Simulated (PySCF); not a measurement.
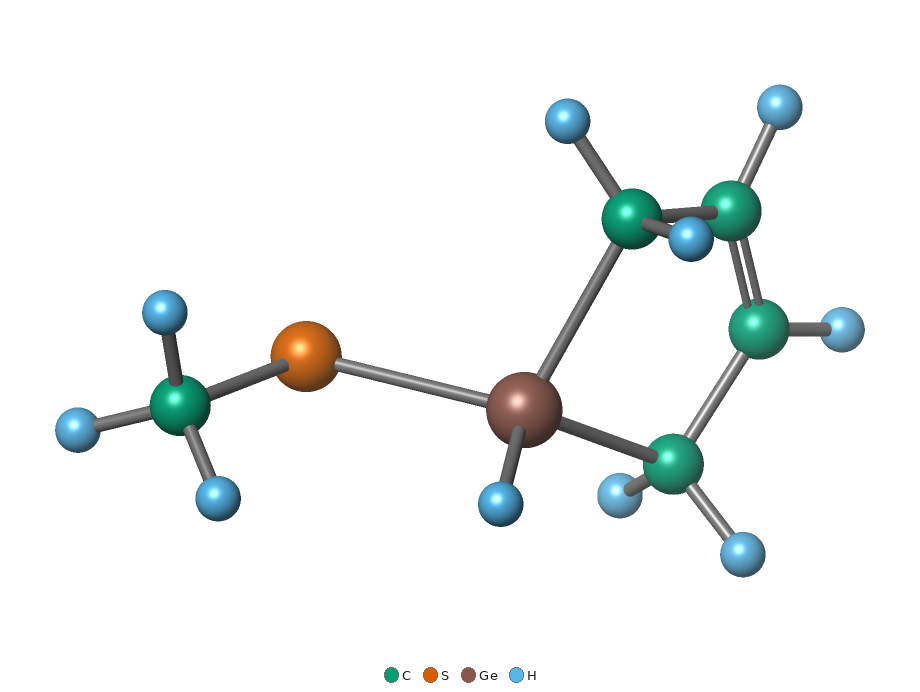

Charge +1, doublet. The computed structure is the end point of a GFN2-xTB optimisation. No frequency run is at hand to confirm it as a minimum. Level of theory: UKS B3LYP, def2-TZVP-core on Ge, pcH-1 on C H S, non-relativistic (PySCF 2.14.0).

Computed properties:

The species is C₅H₁₀GeS⁺ (`C[S+][GeH]1[CH2]C=C[CH2]1`).
- ⟨S²⟩ of the determinant: 0.756
- isotropic g value: 2.02150

The geometry is semi-empirical. Around Ge such bond lengths and angles can be off by a tenth of an ångström or more and by several degrees, and values that hang on the shape move with them.

Timing: the PySCF run behind this (17 atoms in its input) needed 5.8 min on one thread of Arm Neoverse V2, with a peak memory of 1.5 GiB. The host was shared, so the time is rough.
